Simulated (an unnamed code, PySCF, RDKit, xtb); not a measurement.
# CH5AlO2: from the formula to a structure, part 2 of 3

Only the formula CH5AlO2 is given. Aim: find the structure of lowest free energy at 298.15 K, then its properties.

xtb, the unnamed code and PySCF; isolated molecules. The steps go on from the part before.

## 6. Relaxing the best candidates

3 candidates are relaxed at r2SCAN-D4/def2-SVP (chosen among the lowest in one piece). The first, c659:

File input.yaml:

```yaml
basis:
  gaussian:
    orbitals: def2-SVP
crystal:
  periodic: [false, false, false]
  atoms:
    - {symbol: C, position_ang: [-0.602471, -0.605516, -1.087872]}
    - {symbol: Al, position_ang: [0.469598, -0.085286, 0.509531]}
    - {symbol: O, position_ang: [0.208463, 1.392216, 1.186234]}
    - {symbol: O, position_ang: [1.559030, -1.179064, 1.082776]}
    - {symbol: H, position_ang: [0.026870, -1.058303, -1.850953]}
    - {symbol: H, position_ang: [-1.115400, 0.248751, -1.522637]}
    - {symbol: H, position_ang: [2.189132, -1.786107, 1.437929]}
    - {symbol: H, position_ang: [0.060993, 2.237459, 1.580987]}
    - {symbol: H, position_ang: [-1.355805, -1.345001, -0.821776]}
scf:
  lower_state_search: "off"
relax:
  f_tol: 0.003
hamiltonian:
  xc: {name: r2SCAN}
  dispersion: d4
```

Started as:

```bash
$ dft run input.yaml --threads 2 --pin off --max-ram 4350MiB --events-out events.jsonl --progress --plain --runs-dir runs
```

What it wrote:

```text
Warning: RAYON_NUM_THREADS=2 ignored (pool sized by the plan → 2); use --threads N
The last accepted step is kept in runs//last_step.txt (removed where the run ends without a failure and the disk answers)
Functional definition: r2SCAN
  name "r2SCAN"
  parameter k0 = 0.174
  parameter k1 = 0.065
  parameter a1 = 4.9479
  exchange = r2scan_x(k0 = k0, k1 = k1, a1 = a1)
  correlation = r2scan_c
these checks for a lower state are left out or cut short: stability, starts, cluster_reference, orbital_swaps, neighbouring_geometries, increment
927 factors; their error is unknown
mean field evaluation 1: about -11787.1056 eV, gradient 9.1e1 eV
mean field evaluation 2: about -11760.6367 eV, gradient 1.4e2 eV
mean field evaluation 4: about -11802.8041 eV, gradient 7.8e0 eV
mean field evaluation 8: about -11802.9620 eV, gradient 3.7e-2 eV
mean field evaluation 16: about -11802.9255 eV, gradient 2.3e-5 eV
mean field -11802.92547438 eV, -433.7495108731 hartree, gradient 2.3e-6 eV, S^2 0.000000; 0 other end points of the search recorded, 0 dependent functions left out
the calculation of the forces begins
reference -11802.92548606 eV, -433.7495113025 hartree; 20, 20 occupied and 65, 65 virtual orbitals, 927 factors
relax step   1: F+E_penalty+E_count = -11802.95800811 eV  Δ(F+E_penalty+E_count) = +0.000e0 eV  max|allowed force component| = 1.239e0 eV/Å  Δτ_max = 0.0000 Å  (15 SCF iters, accepted)
these checks for a lower state are left out or cut short: stability, starts, cluster_reference, orbital_swaps, neighbouring_geometries, increment
927 factors; their error is unknown
mean field -11802.96781111 eV, -433.7510667195 hartree, gradient 1.8e-6 eV, S^2 0.000000; 0 other end points of the search recorded, 0 dependent functions left out
the calculation of the forces begins
reference -11802.96782280 eV, -433.7510671491 hartree; 20, 20 occupied and 65, 65 virtual orbitals, 927 factors
relax step   2: F+E_penalty+E_count = -11803.00032588 eV  Δ(F+E_penalty+E_count) = -4.232e-2 eV  max|allowed force component| = 6.585e-1 eV/Å  Δτ_max = 0.0270 Å  (20 SCF iters, accepted)
these checks for a lower state are left out or cut short: stability, starts, cluster_reference, orbital_swaps, neighbouring_geometries, increment
927 factors; their error is unknown
mean field evaluation 32: about -11802.9812 eV, gradient 1.7e-6 eV
mean field -11802.98123345 eV, -433.7515599812 hartree, gradient 1.7e-6 eV, S^2 0.000000; 0 other end points of the search recorded, 0 dependent functions left out
the calculation of the forces begins
reference -11802.98124514 eV, -433.7515604109 hartree; 20, 20 occupied and 65, 65 virtual orbitals, 927 factors
relax step   3: F+E_penalty+E_count = -11803.01368239 eV  Δ(F+E_penalty+E_count) = -1.336e-2 eV  max|allowed force component| = 1.934e-1 eV/Å  Δτ_max = 0.0476 Å  (19 SCF iters, accepted)
[... from here on, the SCF cycles and remarks between the steps are left out ...]
relax step   4: F+E_penalty+E_count = -11803.04208108 eV  Δ(F+E_penalty+E_count) = -2.840e-2 eV  max|allowed force component| = 6.345e-1 eV/Å  Δτ_max = 0.2000 Å  (25 SCF iters, accepted)
relax step   5: F+E_penalty+E_count = -11803.13887084 eV  Δ(F+E_penalty+E_count) = -9.679e-2 eV  max|allowed force component| = 6.121e-1 eV/Å  Δτ_max = 0.2000 Å  (24 SCF iters, accepted)
relax step   6: F+E_penalty+E_count = -11803.07213851 eV  Δ(F+E_penalty+E_count) = +6.673e-2 eV  max|allowed force component| = 2.063e0 eV/Å  Δτ_max = 0.1951 Å  (25 SCF iters, rejected (line search))
relax step   7: F+E_penalty+E_count = -11803.18808152 eV  Δ(F+E_penalty+E_count) = -4.921e-2 eV  max|allowed force component| = 3.707e-1 eV/Å  Δτ_max = 0.0975 Å  (18 SCF iters, accepted)
relax step   8: F+E_penalty+E_count = -11803.21218702 eV  Δ(F+E_penalty+E_count) = -2.411e-2 eV  max|allowed force component| = 2.294e-1 eV/Å  Δτ_max = 0.0999 Å  (19 SCF iters, accepted)
relax step   9: F+E_penalty+E_count = -11803.22319529 eV  Δ(F+E_penalty+E_count) = -1.101e-2 eV  max|allowed force component| = 2.742e-2 eV/Å  Δτ_max = 0.0942 Å  (19 SCF iters, accepted)
relax step  10: F+E_penalty+E_count = -11803.22211096 eV  Δ(F+E_penalty+E_count) = +1.084e-3 eV  max|allowed force component| = 2.013e-1 eV/Å  Δτ_max = 0.0413 Å  (20 SCF iters, rejected (line search))
relax step  11: F+E_penalty+E_count = -11803.22371563 eV  Δ(F+E_penalty+E_count) = -5.203e-4 eV  max|allowed force component| = 8.881e-3 eV/Å  Δτ_max = 0.0207 Å  (20 SCF iters, accepted)
these checks for a lower state are left out or cut short: stability, starts, cluster_reference, orbital_swaps, neighbouring_geometries, increment
927 factors; their error is unknown
mean field evaluation 96: about -11803.1915 eV, gradient 5.2e-4 eV
mean field -11803.19146266 eV, -433.7592857622 hartree, gradient 1.9e-6 eV, S^2 0.000000; 0 other end points of the search recorded, 0 dependent functions left out
the calculation of the forces begins
reference -11803.19147400 eV, -433.7592861789 hartree; 20, 20 occupied and 65, 65 virtual orbitals, 927 factors
relax step  12: F+E_penalty+E_count = -11803.22378115 eV  Δ(F+E_penalty+E_count) = -6.552e-5 eV  max|allowed force component| = 7.860e-4 eV/Å  Δτ_max = 0.0092 Å  (21 SCF iters, accepted)
Total energy: -11803.22379249 eV, -433.7604738615 hartree
Atom 0 at    -0.648072    -0.627006    -1.160234 Å, force     0.000121    -0.000243     0.000128 eV/Å
Atom 1 at     0.390807    -0.124878     0.391341 Å, force     0.000055    -0.000075    -0.000419 eV/Å
Atom 2 at     0.116973     1.402060     1.099893 Å, force     0.000183    -0.000015     0.000344 eV/Å
Atom 3 at     1.535125    -1.236541     0.993518 Å, force    -0.000108     0.000382    -0.000004 eV/Å
Atom 4 at    -0.023407    -1.112853    -1.927504 Å, force    -0.000115    -0.000265     0.000133 eV/Å
Atom 5 at    -1.151169     0.237844    -1.620313 Å, force    -0.000057     0.000051    -0.000155 eV/Å
Atom 6 at     2.116327    -1.155139     1.752232 Å, force    -0.000127     0.000727     0.000190 eV/Å
Atom 7 at     0.534656     1.790718     1.871133 Å, force     0.000304    -0.000786     0.000095 eV/Å
Atom 8 at    -1.430830    -1.355055    -0.885846 Å, force    -0.000256     0.000224    -0.000312 eV/Å
Dipole moment:     0.218936     0.098258     0.343130 e Å
Checks for a lower state left out: stability, starts, cluster_reference, orbital_swaps, neighbouring_geometries, increment
```

Wall time 20 s (2 threads of Arm Neoverse V1, shared host).

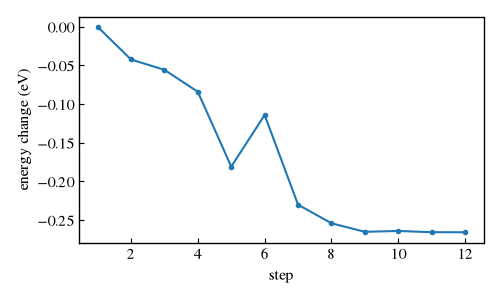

Energy along the run, all evaluated steps.

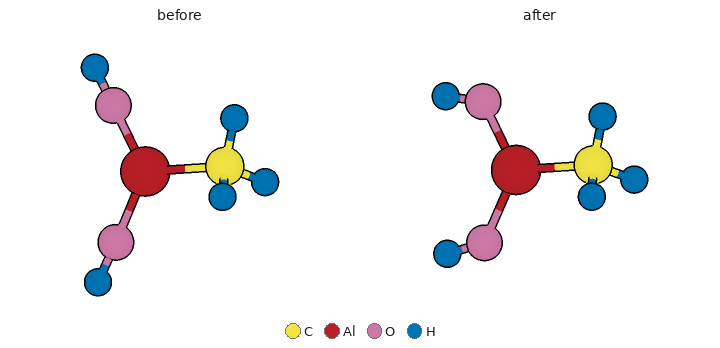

Before and after, at one scale.

After the run. Bond lengths: C1–Al2 1.934 Å, Al2–O3 1.705 Å, Al2–O4 1.705 Å, C1–H5 1.102 Å, C1–H6 1.101 Å, O4–H7 0.959 Å, O3–H8 0.959 Å, C1–H9 1.104 Å. Some angles: C1–Al2–O3 118.7°, C1–Al2–O4 118.3°, O3–Al2–O4 123.0°, Al2–C1–H5 111.6°, Al2–C1–H6 112.1°, Al2–C1–H9 110.7°, Al2–O3–H8 128.8°, Al2–O4–H7 129.1°, H5–C1–H6 108.3°, H5–C1–H9 106.5°.

## 7. Ranking at r2SCAN-D4/def2-SVP

```csv
label,spin,r2SCAN-D4/def2-SVP (kcal/mol),"r2SCAN-D4/def2-SVP, relaxed (kcal/mol)",time
c659,singlet,0.0,0.0,20 s
c117a,singlet,21.7,21.6,25 s
c563a,singlet,52.1,53.2,38 s
```

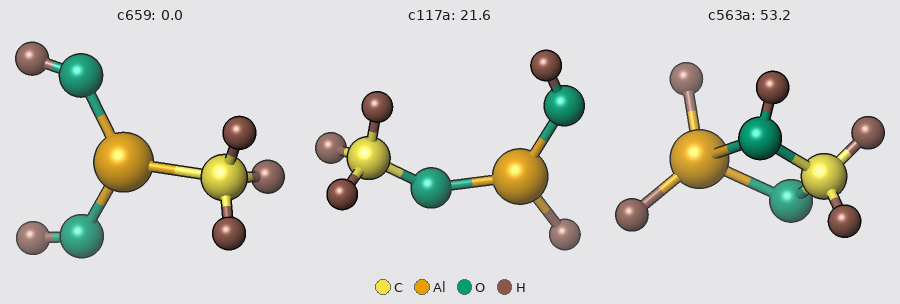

The relaxed structures, with energies at r2SCAN-D4/def2-SVP in kcal/mol.

## 8. Are they minima? Harmonic frequencies

The lowest few in one piece go on as finalists. Harmonic vibrations at r2SCAN-D4/def2-SVP test each finalist and give the zero-point energy and the thermal terms. The first, c659:

File input.yaml:

```yaml
crystal:
  periodic: [false, false, false]
  atoms:
    - {symbol: C, position_ang: [-0.648072, -0.627006, -1.160234]}
    - {symbol: Al, position_ang: [0.390807, -0.124878, 0.391341]}
    - {symbol: O, position_ang: [0.116973, 1.402060, 1.099893]}
    - {symbol: O, position_ang: [1.535125, -1.236541, 0.993518]}
    - {symbol: H, position_ang: [-0.023407, -1.112853, -1.927504]}
    - {symbol: H, position_ang: [-1.151169, 0.237844, -1.620313]}
    - {symbol: H, position_ang: [2.116327, -1.155139, 1.752232]}
    - {symbol: H, position_ang: [0.534656, 1.790718, 1.871133]}
    - {symbol: H, position_ang: [-1.430830, -1.355055, -0.885846]}
basis:
  gaussian:
    orbitals: def2-SVP
phonons: {}
scf:
  lower_state_search: "off"
hamiltonian:
  xc: {name: r2SCAN}
  dispersion: d4
```

Started as:

```bash
$ dft run input.yaml --threads 2 --pin off --max-ram 4350MiB --events-out events.jsonl --progress --plain --runs-dir runs
```

What it wrote (excerpt; [...] marks lines left out):

```text
Warning: RAYON_NUM_THREADS=2 ignored (pool sized by the plan → 2); use --threads N
Functional definition: r2SCAN
  name "r2SCAN"
[...]
927 factors; their error is unknown
[...]
mean field -11803.19146977 eV, -433.7592860234 hartree, gradient 5.2e-6 eV, S^2 0.000000; 0 other end points of the search recorded, 0 dependent functions left out
[...]
reference -11803.19148110 eV, -433.7592864399 hartree; 20, 20 occupied and 65, 65 virtual orbitals, 927 factors
[...]
Atom 7 at     0.534656     1.790718     1.871133 Å, force     0.000320    -0.000822     0.000092 eV/Å
Atom 8 at    -1.430830    -1.355055    -0.885846 Å, force    -0.000254     0.000211    -0.000301 eV/Å
Dipole moment:     0.218932     0.098262     0.343126 e Å
Vibrations: 7.68 185.19 232.80 244.57 297.64 374.21 463.29 556.19 604.81 650.70 686.00 848.32 926.40 1204.94 1425.86 1427.12 3033.05 3127.15 3148.27 3955.43 3958.89 cm⁻¹, zero-point energy 1.696013 eV
Checks for a lower state left out: stability, starts, cluster_reference, orbital_swaps, neighbouring_geometries, increment
```

It took 72 s on 2 threads of Arm Neoverse V1, shared host.

## 9. Zero-point energy and free-energy terms

At 298.15 K and 1 atm, ideal gas, rigid rotor and harmonic oscillator:

```csv
label,SMILES,spin,point group,lowest mode (cm⁻¹),zero-point (kcal/mol),G − E (kcal/mol)
c659,[CH3][Al]([OH])[OH],singlet,C1,8,39.1,18.7
c117a,C[O][AlH][OH],singlet,Cs,67,39.0,19.9
c563a,C1[O][AlH2-][OH+]1,singlet,C1,128,38.1,20.2
```

Chiral structures get −RT ln 2 for their mirror image.

## 10. The final energy

Each finalist gets a single point at CCSD(T)/def2-TZVP.

c659, CCSD(T)/def2-TZVP:

input.yaml, as its differences from that of step 8:

```diff
@@ -13,9 +13,3 @@
 basis:
-  gaussian:
-    orbitals: def2-SVP
-phonons: {}
-scf:
-  lower_state_search: "off"
-hamiltonian:
-  xc: {name: r2SCAN}
-  dispersion: d4
+  gaussian: {orbitals: def2-TZVP}
+correlation: {method: ccsd_t, frozen_orbitals: {O: 1, H: 0, Al: 5, C: 1}}
```

Started as:

```bash
$ dft run input.yaml --threads 2 --pin off --max-ram 4350MiB --events-out events.jsonl --progress --plain --runs-dir runs
```

What it wrote (excerpt; [...] marks lines left out):

```text
Warning: RAYON_NUM_THREADS=2 ignored (pool sized by the plan → 2); use --threads N
Functional definition: HF
  name "HF"
[...]
1078 factors; integrals over basis functions are off by at most 1.2e-3 eV
[...]
mean field -11772.82243618 eV, -432.6432446239 hartree, gradient 5.9e-6 eV, S^2 0.000000; 0 other end points of the search recorded, 0 dependent functions left out
8 core orbitals not correlated: weight in the atoms' cores, before any rotation towards them, 1.000 or more for the frozen orbitals, at most 0.000 for the correlated occupied ones
reference -11772.82243618 eV, -432.6432446239 hartree; 12, 12 occupied and 140, 140 virtual orbitals, 1078 factors
second order -19.82500309 eV of doubles, -0.00000000 eV of singles
cycle   1  -19.94204724 eV  change   -1.2e-1 eV  update   9.1e-2
[...]
cycle   9  -20.45826940 eV  change   -8.6e-6 eV  update   1.2e-5
perturbative correction -0.69502696 eV, -0.0255417695 hartree
Total energy: -11793.97573253 eV, -433.4206139267 hartree
```

Wall time 31 s (2 threads of Arm Neoverse V1, shared host); peak memory 1.3 GiB.

## 11. c117a at CCSD(T)/def2-TZVP

File input.yaml:

```yaml
crystal:
  periodic: [false, false, false]
  atoms:
    - symbol: C
      position_ang: [0.609585, 2.247527, 0.068609]
    - symbol: Al
      position_ang: [-0.370236, 1.739056, -2.650207]
    - symbol: O
      position_ang: [0.482479, 2.334105, -1.314645]
    - symbol: O
      position_ang: [-1.606064, 0.576956, -2.546476]
    - symbol: H
      position_ang: [-0.094783, 1.523098, 0.524251]
    - symbol: H
      position_ang: [1.632619, 1.935702, 0.348530]
    - symbol: H
      position_ang: [0.425561, 3.230163, 0.540579]
    - symbol: H
      position_ang: [-0.003314, 2.288552, -4.069960]
    - symbol: H
      position_ang: [-1.964031, 0.131911, -1.775511]
basis:
  gaussian: {orbitals: def2-TZVP}
correlation: {method: ccsd_t, frozen_orbitals: {O: 1, H: 0, Al: 5, C: 1}}
```

Started as:

```bash
$ dft run input.yaml --threads 2 --pin off --max-ram 4350MiB --events-out events.jsonl --progress --plain --runs-dir runs
```

What it wrote (excerpt; [...] marks lines left out):

```text
Warning: RAYON_NUM_THREADS=2 ignored (pool sized by the plan → 2); use --threads N
Functional definition: HF
  name "HF"
[...]
1083 factors; integrals over basis functions are off by at most 1.1e-3 eV
[...]
mean field -11771.95945727 eV, -432.6115307338 hartree, gradient 2.2e-6 eV, S^2 0.000000; 0 other end points of the search recorded, 0 dependent functions left out
8 core orbitals not correlated: weight in the atoms' cores, before any rotation towards them, 1.000 or more for the frozen orbitals, at most 0.000 for the correlated occupied ones
reference -11771.95945727 eV, -432.6115307338 hartree; 12, 12 occupied and 140, 140 virtual orbitals, 1083 factors
second order -19.58167777 eV of doubles, -0.00000000 eV of singles
cycle   1  -19.72115528 eV  change   -1.4e-1 eV  update   9.7e-2
[...]
cycle   9  -20.29960044 eV  change   -1.2e-5 eV  update   1.8e-5
perturbative correction -0.68750915 eV, -0.0252654951 hartree
Total energy: -11792.94656685 eV, -433.3827927855 hartree
```

Run time: 32 s. Hardware: 2 threads of Arm Neoverse V1, shared host; peak memory 1.3 GiB.

## 12. Free energies and the winner

Energies in kcal/mol from c659; G adds the thermal terms to the CCSD(T)/def2-TZVP energy. The columns left of the relaxed level are at the tight-binding geometries.

```csv
label,SMILES,spin,GFN2-xTB,HF/STO-3G,r2SCAN-D4/def2-SVP,"r2SCAN-D4/def2-SVP, relaxed",HF/def2-TZVP,MP2/def2-TZVP,CCSD(T)/def2-TZVP,G,share at equilibrium,T1
c659,[CH3][Al]([OH])[OH],singlet,0.0,0.0,0.0,0.0,0.0,0.0,0.0,0.0,100.0 %,0.012
c117a,C[O][AlH][OH],singlet,-8.5,8.2,21.7,21.6,19.9,25.5,23.7,25.0,< 0.1 %,0.013
c563a,C1[O][AlH2-][OH+]1,singlet,31.6,-13.3,52.1,53.2,58.2,64.5,60.5,62.1,< 0.1 %,0.012
```

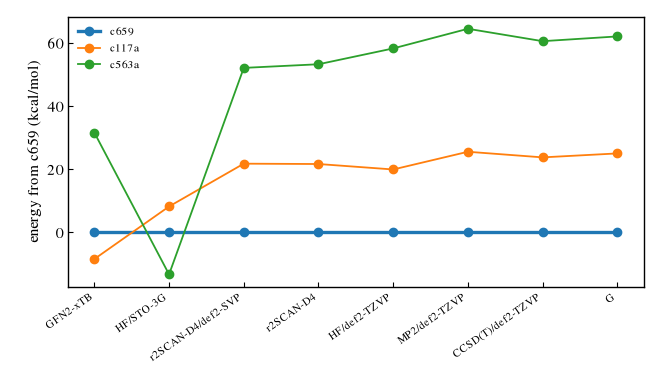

The finalists at each level, measured from c659.

Lowest found: c659, `[CH3][Al]([OH])[OH]`, a singlet of point group C1. Bond lengths: C1–Al2 1.934 Å, Al2–O3 1.705 Å, Al2–O4 1.705 Å, C1–H5 1.102 Å, C1–H6 1.101 Å, O4–H7 0.959 Å, O3–H8 0.959 Å, C1–H9 1.104 Å. Some angles: C1–Al2–O3 118.7°, C1–Al2–O4 118.3°, O3–Al2–O4 123.0°, Al2–C1–H5 111.6°, Al2–C1–H6 112.1°, Al2–C1–H9 110.7°, Al2–O3–H8 128.8°, Al2–O4–H7 129.1°, H5–C1–H6 108.3°, H5–C1–H9 106.5°.

```xyz
9

C    -0.6481   -0.6270   -1.1602
Al    0.3908   -0.1249    0.3913
O     0.1170    1.4021    1.0999
O     1.5351   -1.2365    0.9935
H    -0.0234   -1.1129   -1.9275
H    -1.1512    0.2378   -1.6203
H     2.1163   -1.1551    1.7522
H     0.5347    1.7907    1.8711
H    -1.4308   -1.3551   -0.8858
```

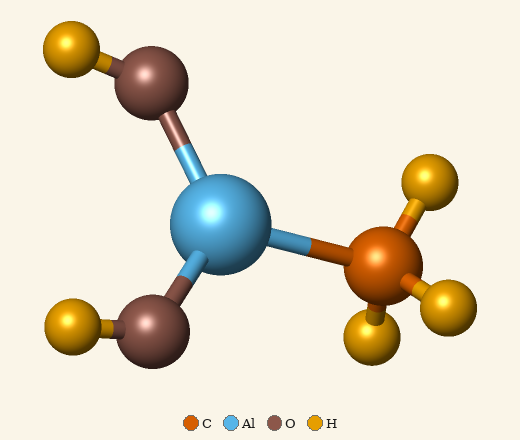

The lowest structure found, seen from a chosen angle (carbon orange, aluminium blue, oxygen brown, hydrogen amber).

[end of part 2 of 3]
